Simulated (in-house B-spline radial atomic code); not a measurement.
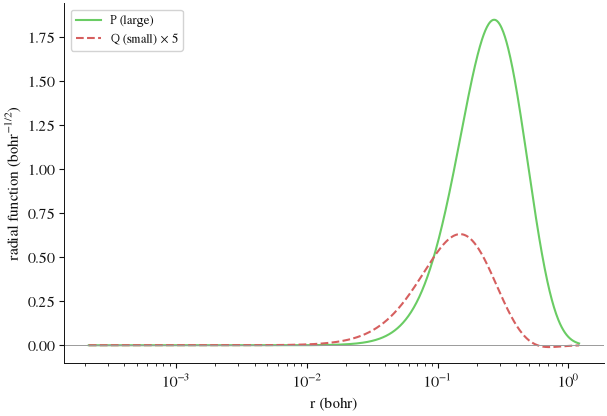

System: the neptunium ion Np³⁴⁺, configuration [Ar] 3d10 4s2 4p5 4d10 4f14 (4p1/2: 1, 4p3/2: 4). Computed with an in-house B-spline radial code: Dirac-Hartree-Fock, average of configuration, Fermi nucleus, basis-set limit.

```
Z = 93
electrons = 59.0
configuration = 1s2 2s2 2p6 3s2 3p6 3d10 4s2 4p-1 4p+4 4d10 4f14
hamiltonian = dirac
method = hf
spin_polarised = False
nucleus = fermi
rms_radius = 5.743554869145866
mass_number = 237
atomic_mass = 237.04817164
speed_of_light = 137.035999084
```

The plot shows the large and small radial components of the 4f5/2 spinor.

Q: Read the plot.

Answer: The spinor has κ = 3: the large component has l = 3 and 0 radial nodes, the small one has l = 2. The small component carries 0.27 % of the norm; ⟨r⟩ = 0.325 bohr and the eigenvalue is −1443 eV.

The run behind this took 1.4 s of wall time on one thread (processor not recorded).
